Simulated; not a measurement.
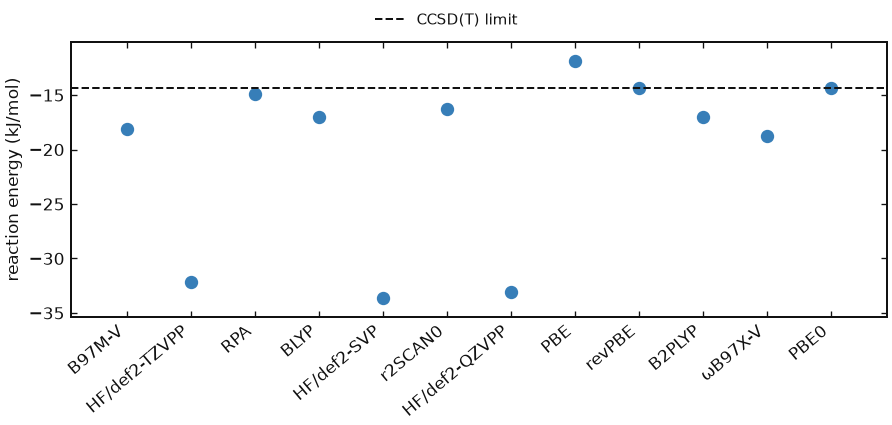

Electronic reaction energy of InSiH₅SO₂ ([OH][In]([SH])[O][SiH3]) + HCl (Cl) → InSiH₄O₂Cl ([OH][In]([Cl])[O][SiH3]) + H₂S (S) (SMILES in brackets) at several levels (functionals in def2-TZVPP unless a basis is named), isolated molecules at PBE0-D4 triple-zeta geometries, minima by their frequencies, no zero-point or thermal terms. The line is frozen-core CCSD(T) at the basis limit (MP2 extrapolated from triple and quadruple zeta, plus CCSD(T) less MP2 in a smaller set). RPA and B2PLYP hold a correlation term that converges slowly with the basis, so part of the distance to the limit is basis error. No dispersion term is added to BLYP, r2SCAN0, PBE, revPBE, B2PLYP and PBE0. The distance of HF/def2-SVP to the limit includes basis error. Core potentials past Kr.

**What range do the values span, the line included?**

From −33.6 kJ/mol (HF/def2-SVP) to −11.8 kJ/mol (PBE).

**What do zero-point energy and temperature add?**

Zero-point change 0.3 kJ/mol; at 298.15 K and 1 bar the CCSD(T) limit plus thermal terms gives an enthalpy of reaction of −14.3 and a free energy of −17.7 kJ/mol (harmonic PBE0-D4 modes, ideal gas).

Known limits of this run: outer-core shells are correlated without core-valence functions, which makes the correlated values less sure; spin-orbit coupling is left out, and with In it can shift these values; one conformer of each flexible molecule.
